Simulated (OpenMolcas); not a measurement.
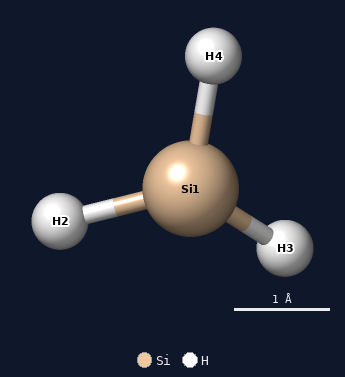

**Figure 1.** The structure as given in the input (ball-and-stick view, seen at a tilt; atoms are numbered from 1 in the order of the input). Bond lengths as drawn: H–Si 1.45 Å.

Single-point calculation of SiH₃

The run: single-point calculation of SiH₃, multiplicity 4, SMILES [SiH3]. Method and program: HF/STO-3G, UHF (OpenMolcas 26.06).

The geometry is that of the parent species in another charge or spin state. The geometry comes from this level: GFN2-xTB.

**The input**
```
* H3Si Hartree-Fock
&GATEWAY
BasLib=$CurrDir
Coord
4
angstrom
Si       0.206560      -0.018900      -0.115090
H        0.587110       0.661780       1.105640
H       -0.194960      -1.401590       0.043390
H       -0.598710       0.758710      -1.033940
Basis=STO-3G
Group=NoSym
&SEWARD
&SCF
UHF
Spin=4
Thresholds=1e-10 1e-07 1e-07 1e-05
PrOrbitals=1 1
```

Run as:
```bash
export MOLCAS_MEM=1860
pymolcas run.inp > run.log
```

**What the program printed**
```
--- Start Module: gateway ---

                                              &GATEWAY

                       available to each process: 1.9 GB of memory, 1 thread

 Basis Set     1 Label: SI.STO-3G
 Basis set is read from library:.
 basistype.tbl is not found

 Basis Set     2 Label: H.STO-3G
 Basis set is read from library:.
 basistype.tbl is not found

++    Symmetry information:
      ---------------------

                    Character Table for C1

                             E
                    a        1  x, y, xy, Rz, z, xz, Ry, yz, Rx, I
--

++    Basis set information:
      ----------------------

      Basis set label: SI.STO-3G.........

      Electronic valence basis set:
      ------------------
      Associated Effective Charge  14.000000 au
      Associated Actual Charge     14.000000 au
      Nuclear Model: Point charge

      Shell  nPrim  nBasis  Cartesian Spherical Contaminant
         s       9       3        X
         p       6       2        X

      Basis set label: H.STO-3G.........

      Electronic valence basis set:
      ------------------
      Associated Effective Charge   1.000000 au
      Associated Actual Charge      1.000000 au
      Nuclear Model: Point charge

      Shell  nPrim  nBasis  Cartesian Spherical Contaminant
         s       3       1        X
--

++    Molecular structure info:
      -------------------------

                    ************************************************
                    **** Cartesian Coordinates / bohr, angstrom ****
                    ************************************************

     Center  Label                x              y              z                     x              y              z
        1      SI1              0.390342      -0.035716      -0.217489              0.206560      -0.018900      -0.115090
        2      H2               1.109477       1.250583       2.089357              0.587110       0.661780       1.105640
        3      H3              -0.368421      -2.648621       0.081995             -0.194960      -1.401590       0.043390
        4      H4              -1.131398       1.433754      -1.953863             -0.598710       0.758710      -1.033940

                    ***************************************
                    *    InterNuclear Distances / bohr    *
                    ***************************************

               1 SI1           2 H2            3 H3            4 H4
    1 SI1      0.000000
    2 H2       2.737381        0.000000
    3 H3       2.737277        4.627902        0.000000
    4 H4       2.736792        4.626305        4.625218        0.000000

                    *******************************************
                    *    InterNuclear Distances / angstrom    *
                    *******************************************

               1 SI1           2 H2            3 H3            4 H4
    1 SI1      0.000000
    2 H2       1.448560        0.000000
    3 H3       1.448505        2.448980        0.000000
    4 H4       1.448248        2.448135        2.447560        0.000000

                    **************************************
                    *    Valence Bond Angles / degree    *
                    **************************************
                          Atom centers                 Phi
                      2 H2       1 SI1      3 H3       115.41
                      2 H2       1 SI1      4 H4       115.37
                      3 H3       1 SI1      4 H4       115.33
--

            Nuclear Potential Energy             15.99286863 au

--- Stop Module: gateway /rc=_RC_ALL_IS_WELL_ ---

--- Start Module: seward ---

                                              &SEWARD

                       available to each process: 1.9 GB of memory, 1 thread

               SEWARD will generate:
                  Multipole Moment integrals up to order  2
                  Kinetic Energy integrals
                  Nuclear Attraction integrals (point charge)
                  One-Electron Hamiltonian integrals
                  Velocity integrals
                  Orbital angular momentum around (  0.3396  -0.0311  -0.1892 )
                  Velocity quadrupole around (  0.3396  -0.0311  -0.1892 )
                  Two-Electron Repulsion integrals

                   Integrals are discarded if absolute value <: 1.00E-14
                   Integral cutoff threshold is set to       <: 1.00E-16

            Nuclear Potential Energy             15.99286863 au

      Basis set specifications :
      Symmetry species         a
      Basis functions           12

--- Stop Module: seward /rc=_RC_ALL_IS_WELL_ ---

--- Start Module: scf ---

                                                &SCF

                       available to each process: 1.9 GB of memory, 1 thread

++    Input section:
      --------------

      Header of the integral files:

      Cartesian coordinates in angstrom:
      -----------------------------------------------------
      No.  Label        X            Y            Z
      -----------------------------------------------------
       1   SI1        0.20656000  -0.01890000  -0.11509000
       2   H2         0.58711000   0.66178000   1.10564000
       3   H3        -0.19496000  -1.40159000   0.04339000
       4   H4        -0.59871000   0.75871000  -1.03394000
      -----------------------------------------------------
      Nuclear repulsion energy =   15.99286863
--

++    Orbital specifications:
      -----------------------

      Symmetry species               1
                                     a
      Frozen orbitals                0
      Start temperature = 0.500
      End temperature   = 0.010
      Temperature Factor= 0.460
      Deleted orbitals               0
      Total number of orbitals      12
      Number of basis functions     12
--

      Molecular charge                           0.000

++    Optimization specifications:
      ----------------------------

      SCF Algorithm: Conventional USCF
      D(i)-D(i-1) density differences are used
      Number of density matrices in core                 5
      Maximum number of NDDO SCF iterations            400
      Maximum number of HF SCF iterations              400
      Threshold for SCF energy change             1.00E-10
      Threshold for density matrix                1.00E-07
      Threshold for Fock matrix                   1.00E-07
      Threshold for linear dependence             1.00E-09
      Threshold at which DIIS is turned on        1.50E-01
      Maximum depth in the DIIS procedure                5
      Maximum depth in the BFGS Hessian update          30
      Threshold at which QNR/C2DIIS is turned on  7.50E-02
      Threshold for Norm(delta) (QNR/C2DIIS)      1.00E-05
      All orbitals punched on: UHFORB
--

      Input vectors read from INPORB
      Orbital file label: *Guess orbitals

++ Convergence information
                               UHF SCF        iterations: Energy and convergence statistics

Iter     Tot. SCF        One-elec.       Two-elec.     Energy      Max Dij or  Max Fij      DNorm      TNorm      AccCon     Time
         Energy          Energy          Energy        Change      Delta Norm                                                in Sec.
   1  -285.215184888  -432.381650218   131.173596697   0.00E+00    4.88E-02*   3.02E-01*    7.31E+00   5.43E+01   None         0.
   2  -286.025218916  -432.229473412   130.211385863  -8.10E-01*   1.54E-02*   1.46E-02*    2.15E+00   5.41E+01   EDIIS        0.
   3  -286.511548175  -432.234620835   129.730204027  -4.86E-01*   1.28E-02*   1.24E-02*    1.56E+00   5.40E+01   EDIIS        0.
   4  -286.671385461  -432.111740676   129.447486581  -1.60E-01*   4.37E-02*   1.71E-02*    2.02E+00   5.39E+01   EDIIS        0.
   5  -286.709078950  -432.067776700   129.365829116  -3.77E-02*   3.39E-02*   1.33E-02*    5.47E-01   5.39E+01   EDIIS        0.
   6  -286.709937278  -432.067790812   129.364984901  -8.58E-04*   1.62E-02*   6.34E-03*    7.06E-02   5.39E+01   EDIIS        0.
   7  -286.717172449  -432.065413089   129.355372007  -7.24E-03*   6.42E-02*   1.89E-02*    2.91E-01   5.39E+01   EDIIS        0.
   8  -286.786873300  -432.096025899   129.316283965  -6.97E-02*   1.74E-01*   4.19E-02*    7.30E-01   5.39E+01   EDIIS        0.
   9  -286.794734187  -432.184249589   129.396646769  -7.86E-03*   9.79E-02*   2.44E-02*    6.80E-01   5.39E+01   EDIIS        0.

       Fermi aufbau procedure completed!
      nOcc(alpha)=   10
      nOcc(beta) =    7

  10  -286.797456924  -432.178343927   129.388018370  -2.72E-03*   2.81E-02*   6.08E-02*    3.80E-01   5.39E+01   c2DIIS       0.
  11  -286.800666976  -432.169400119   129.375864510  -3.21E-03*   2.21E-02*   6.51E-03*    1.92E-01   5.39E+01   QNRc2DIIS    0.
  12  -286.800837036  -432.174889131   129.381183462  -1.70E-04*   4.53E-02*   3.25E-03*    4.36E-02   5.39E+01   QNRc2DIIS    0.
  13  -286.800998040  -432.178524374   129.384657701  -1.61E-04*   3.94E-02*   2.35E-03*    1.01E-01   5.39E+01   QNRc2DIIS    0.
  14  -286.801094937  -432.180443400   129.386479830  -9.69E-05*   7.42E-02*   3.34E-03*    9.69E-02   5.39E+01   QNRc2DIIS    0.
  15  -286.801067716  -432.185010296   129.391073947   2.72E-05*   2.10E-01*   8.72E-03*    1.76E-01   5.39E+01   QNRc2DIIS    0.
  16  -286.800862423  -432.177537526   129.383806470   2.05E-04*   8.81E-03*   9.97E-04*    5.12E-01   5.39E+01   QNRc2DIIS    0.
  17  -286.800863045  -432.177433625   129.383701947  -6.22E-07*   1.18E-02*   7.82E-04*    2.57E-02   5.39E+01   QNRc2DIIS    0.
  18  -286.800865161  -432.176949222   129.383215428  -2.12E-06*   1.85E-03*   2.17E-04*    2.84E-02   5.39E+01   QNRc2DIIS    0.
  19  -286.800865595  -432.176768538   129.383034309  -4.34E-07*   2.08E-03*   1.07E-04*    2.61E-03   5.39E+01   QNRc2DIIS    0.
  20  -286.800865735  -432.176745982   129.383011614  -1.40E-07*   2.44E-04*   3.34E-05*    3.61E-03   5.39E+01   QNRc2DIIS    0.
  21  -286.800865742  -432.176776940   129.383042565  -6.78E-09*   6.17E-04*   1.83E-05*    3.27E-04   5.39E+01   QNRc2DIIS    0.
  22  -286.800865744  -432.176814998   129.383080620  -2.28E-09*   3.12E-04*   1.22E-05*    1.68E-03   5.39E+01   QNRc2DIIS    0.
  23  -286.800865744  -432.176796857   129.383062480   5.21E-10*   5.87E-05*   2.36E-06*    6.79E-04   5.39E+01   QNRc2DIIS    0.
  24  -286.800865744  -432.176794477   129.383060100  -1.70E-11    1.82E-05*   1.89E-06*    1.41E-04   5.39E+01   QNRc2DIIS    0.
  25  -286.800865744  -432.176791002   129.383056625  -2.59E-11    5.07E-06    3.18E-07*    3.33E-05   5.39E+01   QNRc2DIIS    0.
  26  -286.800865744  -432.176791275   129.383056898  -1.02E-12    7.99E-07    1.02E-07*    9.60E-06   5.39E+01   QNRc2DIIS    0.
  27  -286.800865744  -432.176791630   129.383057253  -1.71E-13    1.14E-07    1.81E-08     1.66E-06   5.39E+01   QNRc2DIIS    0.

       Convergence after  27 Iterations
--

 *****************************************************************************************************************************
 *                                             SCF/KS-DFT Program, Final results                                             *
 *                                                       Final Results                                                       *
 *****************************************************************************************************************************

::    Total SCF energy                               -286.8008657437
      One-electron energy                            -432.1767916298
      Two-electron energy                             129.3830572529
      Nuclear repulsion energy                         15.9928686332
      Kinetic energy (interpolated)                   284.6541065051
      Virial theorem                                    1.0075416416
      Total spin, S(S+1)                                3.7535280812
      Total spin, S                                     1.5008818259
      Max non-diagonal density matrix element           0.0000000654
      Max non-diagonal Fock matrix element              0.0000000083

      All orbitals with orbital energies smaller than  E(LUMO)+0.5 are printed

++    Molecular orbitals:
      -------------------

      Title: UHF orbitals (alpha)

      Molecular orbitals for symmetry species 1: a

          Orbital            1         2         3         4         5         6         7         8         9        10
          Energy          -67.8506   -5.8720   -3.9041   -3.8889   -3.8799   -0.7356   -0.5585   -0.4581   -0.2378    0.0609
          Occ. No.          1.0000    1.0000    1.0000    1.0000    1.0000    1.0000    1.0000    1.0000    1.0000    1.0000

          Orbital           11        12
          Energy            0.5031    0.5728
          Occ. No.          0.0000    0.0000

--

      All orbitals with orbital energies smaller than  E(LUMO)+0.5 are printed

++    Molecular orbitals:
      -------------------

      Title: UHF orbitals (beta)

      Molecular orbitals for symmetry species 1: a

          Orbital            1         2         3         4         5         6         7         8         9
          Energy          -67.8335   -5.8409   -3.8680   -3.8654   -3.8417   -0.5169   -0.3197    0.0242    0.2875
          Occ. No.          1.0000    1.0000    1.0000    1.0000    1.0000    1.0000    1.0000    0.0000    0.0000

--

++    Molecular charges:
      ------------------

      Mulliken charges per centre and basis function type
      ---------------------------------------------------

                            SI1                     H2                      H3                      H4
                     alpha        beta       alpha        beta       alpha        beta       alpha        beta
      1s           2.9759      2.6623      0.8842      0.1743      0.8842      0.1740      0.6484      0.5747
      2px          1.7853      1.0697      0.0000      0.0000      0.0000      0.0000      0.0000      0.0000
      2pz          1.5543      1.2264      0.0000      0.0000      0.0000      0.0000      0.0000      0.0000
      2py          1.2676      1.1186      0.0000      0.0000      0.0000      0.0000      0.0000      0.0000
      Total        7.5832      6.0770      0.8842      0.1743      0.8842      0.1740      0.6484      0.5747
      Total             13.6602                  1.0585                  1.0582                  1.2231

      Charge            0.3398                 -0.0585                 -0.0582                 -0.2231

      Total electronic charge=   17.000000

      Total            charge=   -0.000000
--

++    Molecular orbitals:
      -------------------

      Title: Natural orbitals

      Molecular orbitals for symmetry species 1: a

          Orbital            1         2         3         4         5         6         7         8         9        10
          Energy          -67.8420   -5.8564   -3.8729   -3.8706   -3.6132   -0.7578   -0.5107   -0.2552    0.0268    0.3398
          Occ. No.          2.0000    2.0000    2.0000    2.0000    2.0000    2.0000    1.9982    1.0000    1.0000    1.0000

          Orbital           11        12
          Energy            0.6170    0.5968
          Occ. No.          0.0018    0.0000

--

++    Molecular properties:
      ---------------------

      Charge (e):
                      =   -0.0000
      Dipole Moment (debye):
      Origin of the operator (angstrom)=    0.1797   -0.0164   -0.1001
                   X=  8.3493E-01               Y= -2.0926E-01               Z= -2.1217E-01           Total=  8.8652E-01
      Quadrupole Moment (debye*angstrom):
      Origin of the operator (angstrom)=    0.1797   -0.0164   -0.1001
                  XX= -1.3348E+01              XY=  7.0894E-01              XZ= -5.6198E-01              YY= -1.3058E+01
                  YZ=  1.0738E+00              ZZ= -1.3916E+01
      In traceless form (debye*angstrom)
                  XX=  1.3915E-01              XY=  1.0634E+00              XZ= -8.4297E-01              YY=  5.7434E-01
                  YZ=  1.6108E+00              ZZ= -7.1349E-01
--

--- Stop Module: scf /rc=_RC_ALL_IS_WELL_ ---

.##################.
.# Happy landing! #.
.##################.

    Timing: Wall=1.49 User=1.19 System=0.29
```

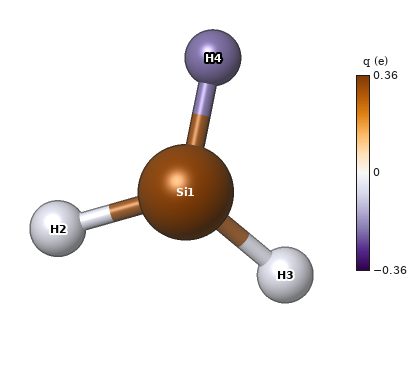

**Figure 2.** Mulliken charges, as the colour of each atom (ball-and-stick view, seen at a tilt; atoms are numbered from 1 in the order of the input). By element: Si +0.34 and H −0.22 to −0.06 e.

**Key numbers**

```json
{"quantity": "outcome", "value": "converged"}
{"quantity": "total energy", "value": "−286.800866 hartree"}
{"quantity": "basis functions", "value": "12"}
{"quantity": "⟨S²⟩", "value": "3.754"}
{"quantity": "dipole moment", "value": "0.89 debye"}
{"quantity": "hardware", "value": "1 thread of Arm Neoverse V2, 24 GiB of memory available, shared host"}
{"quantity": "wall time", "value": "1.7 s"}
{"quantity": "peak memory", "value": "0.37 GiB"}
```

The record of the run, not the program, notes: the Hartree-Fock reference is not the lowest state of its kind.
